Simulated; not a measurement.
**COW (charge +1): geometry relaxation**

The run: geometry relaxation of COW, charge +1, multiplicity 2. Method and program: UKS PBE0-D4/def2-TZVPP.

Figures and captions count atoms from 1; the log counts them from 0 in places.

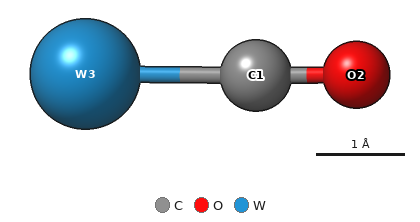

Figure 1. The structure as given in the input (ball-and-stick view, seen on its broad side; atoms are numbered from 1 in the order of the input). Sticks mark near contacts. Bond lengths as drawn: C–O 1.15 Å and C–W 1.96 Å.

Input file:
```yaml
crystal:
  periodic: [false, false, false]
  atoms:
    - { symbol: C, position_ang: [-0.00735841, 2.389e-05, -0.2683139] }
    - { symbol: O, position_ang: [0.00478099, -1.541e-05, -1.42297325] }
    - { symbol: W, position_ang: [0.00257742, -8.48e-06, 1.69127715] }
magnetization:
  spin_polarized: true
  initial_magnetization: 1
total_charge: 1
basis:
  gaussian: { orbitals: def2-TZVPP }
hamiltonian:
  xc: pbe0
  dispersion: d4
relax:
  f_tol: 0.002
  max_steps: 150
```

Hardware: 4 threads of Arm Neoverse V2, 24 GiB of memory available, shared host.

Run as:
```bash
dft run input.yaml --threads 4 --pin off --max-ram 10240MiB --backend cpu --events-out ev --progress --plain --runs-dir out
```

Output:
```
The last accepted step is kept in [file] (removed where the run ends without a failure and the disk answers)
Engine: dft, aarch64-unknown-linux-gnu
Functional definition: PBE0
  parameter a = 0.25
  parameter kappa = 0.804
  parameter beta = 0.06672455060314922
  exchange = (1 - a)*pbe_x(kappa = kappa, mu = beta*pi^2/3) + a*exact_x
  correlation = pbe_c(beta = beta)
731 factors; their error is unknown
mean field evaluation 1: about -4829.3595 eV, gradient 1.1e2 eV
mean field evaluation 2: about -3915.8737 eV, gradient 2.5e2 eV
mean field evaluation 4: about -4883.7977 eV, gradient 5.1e1 eV
mean field evaluation 8: about -4894.0501 eV, gradient 1.0e0 eV
mean field evaluation 16: about -4894.6444 eV, gradient 1.7e0 eV
mean field evaluation 32: about -4895.3348 eV, gradient 1.1e-4 eV
mean field evaluation 64: about -4895.3348 eV, gradient 1.8e-3 eV
mean field evaluation 96: about -4895.3349 eV, gradient 1.5e-4 eV
mean field evaluation 128: about -4895.3350 eV, gradient 9.6e-2 eV
mean field evaluation 160: about -4895.3351 eV, gradient 3.2e-2 eV
mean field evaluation 192: about -4895.3352 eV, gradient 5.5e-3 eV
mean field evaluation 224: about -4893.3144 eV, gradient 1.3e1 eV
mean field evaluation 256: about -4895.3541 eV, gradient 2.6e-2 eV
mean field evaluation 288: about -4895.3537 eV, gradient 3.4e-2 eV
mean field evaluation 320: about -4895.3540 eV, gradient 2.4e-2 eV
mean field evaluation 352: about -4895.3541 eV, gradient 2.6e-4 eV
mean field evaluation 384: about -4895.3452 eV, gradient 9.1e-1 eV
mean field evaluation 416: about -4895.3056 eV, gradient 2.2e0 eV
mean field evaluation 448: about -4895.3215 eV, gradient 4.8e-1 eV
mean field evaluation 480: about -4895.3351 eV, gradient 3.1e-4 eV
mean field evaluation 512: about -4895.3352 eV, gradient 5.9e-4 eV
mean field -4895.35412907 eV, -179.9009460531 hartree, gradient 4.5e-6 eV, S^2 2.450689; 9 other end points of the search recorded, 0 dependent functions left out
the calculation of the forces begins
reference -4895.35415480 eV, -179.9009469985 hartree; 14, 13 occupied and 104, 105 virtual orbitals, 731 factors
relax step   1: F+E_penalty+E_count = -4895.39613756 eV  Δ(F+E_penalty+E_count) = +0.000e0 eV  max|allowed force component| = 2.880e0 eV/Å  Δτ_max = 0.0000 Å  (3170 SCF iters, accepted)
these checks for a lower state are left out or cut short: starts, cluster_reference, orbital_swaps, neighbouring_geometries, increment
731 factors; their error is unknown
mean field -4895.39067458 eV, -179.9022890759 hartree, gradient 3.6e-11 eV, S^2 2.464537; 1 other end points of the search recorded, 0 dependent functions left out
the calculation of the forces begins
reference -4895.39070031 eV, -179.9022900213 hartree; 14, 13 occupied and 104, 105 virtual orbitals, 731 factors
relax step   2: F+E_penalty+E_count = -4895.43270593 eV  Δ(F+E_penalty+E_count) = -3.657e-2 eV  max|allowed force component| = 3.927e-1 eV/Å  Δτ_max = 0.0138 Å  (259 SCF iters, accepted)
these checks for a lower state are left out or cut short: starts, cluster_reference, orbital_swaps, neighbouring_geometries, increment
731 factors; their error is unknown
mean field evaluation 544: about -4895.3921 eV, gradient 1.1e-1 eV
mean field -4895.39214802 eV, -179.9023432237 hartree, gradient 5.9e-11 eV, S^2 2.476234; 1 other end points of the search recorded, 0 dependent functions left out
the calculation of the forces begins
reference -4895.39217373 eV, -179.9023441686 hartree; 14, 13 occupied and 104, 105 virtual orbitals, 731 factors
relax step   3: F+E_penalty+E_count = -4895.43416230 eV  Δ(F+E_penalty+E_count) = -1.456e-3 eV  max|allowed force component| = 2.538e-2 eV/Å  Δτ_max = 0.0078 Å  (251 SCF iters, accepted)
these checks for a lower state are left out or cut short: starts, cluster_reference, orbital_swaps, neighbouring_geometries, increment
731 factors; their error is unknown
mean field evaluation 576: about -4895.3922 eV, gradient 3.2e-11 eV
mean field -4895.39215131 eV, -179.9023433445 hartree, gradient 6.0e-11 eV, S^2 2.475771; 1 other end points of the search recorded, 0 dependent functions left out
the calculation of the forces begins
reference -4895.39217702 eV, -179.9023442895 hartree; 14, 13 occupied and 104, 105 virtual orbitals, 731 factors
relax step   4: F+E_penalty+E_count = -4895.43416609 eV  Δ(F+E_penalty+E_count) = -3.787e-6 eV  max|allowed force component| = 1.532e-3 eV/Å  Δτ_max = 0.0003 Å  (271 SCF iters, accepted)
731 factors; their error is unknown
mean field evaluation 608: about -4895.2312 eV, gradient 7.3e-1 eV
mean field evaluation 640: about -4895.3921 eV, gradient 1.7e-4 eV
mean field evaluation 672: about -4895.2494 eV, gradient 8.9e-1 eV
mean field evaluation 704: about -4895.3885 eV, gradient 5.8e-1 eV
mean field evaluation 736: about -4895.3918 eV, gradient 3.7e-3 eV
mean field evaluation 768: about -4895.3921 eV, gradient 2.1e-4 eV
```

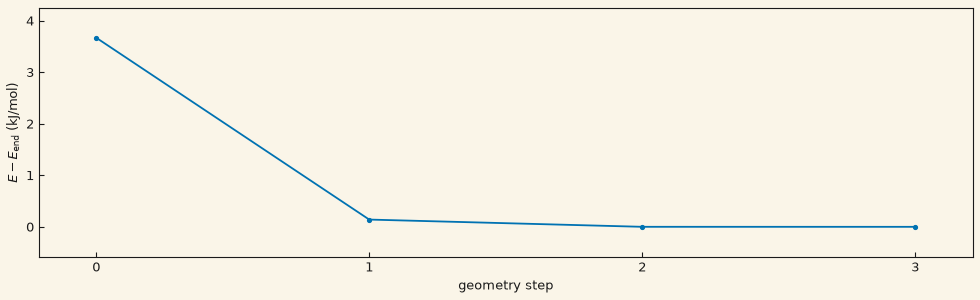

Figure 2. Progress of the relaxation, step by step (the first geometry is step 0 here and step 1 in the log). The energy falls by 3.67 kJ/mol in 3 geometry steps. The largest force component goes from 2.9 to 0.0015 eV/Å. The largest move after the best rigid fit is that of C1, 0.015 Å. By element the largest moves are C 0.015 Å, O 0.011 Å, W 0.004 Å. Distances before and after: C1–O2 1.155 → 1.129 Å, C1–W3 1.960 → 1.978 Å. (Atoms are counted from 1 in the order of the input.)

```
mean field -4895.39215131 eV, -179.9023433445 hartree, gradient 1.9e-10 eV, S^2 2.475771; 9 other end points of the search recorded, 0 dependent functions left out
the calculation of the forces begins
reference -4895.39217702 eV, -179.9023442895 hartree; 14, 13 occupied and 104, 105 virtual orbitals, 731 factors
Total energy: -4895.43419180 eV, -179.9038883042 hartree
Atom 0 at    -0.007322     0.000024    -0.283096 Å, force     0.001532    -0.000005    -0.000577 eV/Å
Atom 1 at     0.004701    -0.000015    -1.411784 Å, force    -0.000978     0.000003     0.000720 eV/Å
Atom 2 at     0.002622    -0.000009     1.694870 Å, force    -0.000554     0.000002    -0.000143 eV/Å
Dipole moment:     0.000690    -0.000002     0.431915 e Å
```

Trajectory as extended XYZ (Å, eV, eV/Å), 4 frames, from step=1 to step=4:
```
3
Properties=species:S:1:pos:R:3:forces:R:3 step=1 energy=-4895.39614
C    -0.0074    0.0000   -0.2683    0.0248  -0.0001  -2.8805
O     0.0048    0.0000   -1.4230   -0.0267   0.0001   2.7399
W     0.0026    0.0000    1.6913    0.0019   0.0000   0.1406
3
Properties=species:S:1:pos:R:3:forces:R:3 step=2 energy=-4895.43271
C    -0.0075    0.0000   -0.2782    0.0015   0.0000  -0.3927
O     0.0048    0.0000   -1.4092   -0.0023   0.0000   0.1916
W     0.0027    0.0000    1.6873    0.0009   0.0000   0.2011
3
Properties=species:S:1:pos:R:3:forces:R:3 step=3 energy=-4895.43416
C    -0.0074    0.0000   -0.2833    0.0023   0.0000   0.0254
O     0.0048    0.0000   -1.4118   -0.0013   0.0000  -0.0181
W     0.0027    0.0000    1.6951   -0.0009   0.0000  -0.0072
3
Properties=species:S:1:pos:R:3:forces:R:3 step=4 energy=-4895.43417
C    -0.0073    0.0000   -0.2831    0.0015   0.0000  -0.0006
O     0.0047    0.0000   -1.4118   -0.0010   0.0000   0.0007
W     0.0026    0.0000    1.6949   -0.0006   0.0000  -0.0001
```

Key numbers:

```tsv
quantity	value
outcome	converged
total energy	−4895.4342 eV
mean-field energy	−4895.3922 eV
⟨S²⟩	2.476
SCF solution under orbital rotations	stable
largest force (length of the vector) at the end	0.002 eV/Å
wall time	4.3 min (CPU time 17 min)
peak memory	0.35 GiB
```

⟨S²⟩ is 2.48 against 0.75 for a pure state: the solution is spin-contaminated.
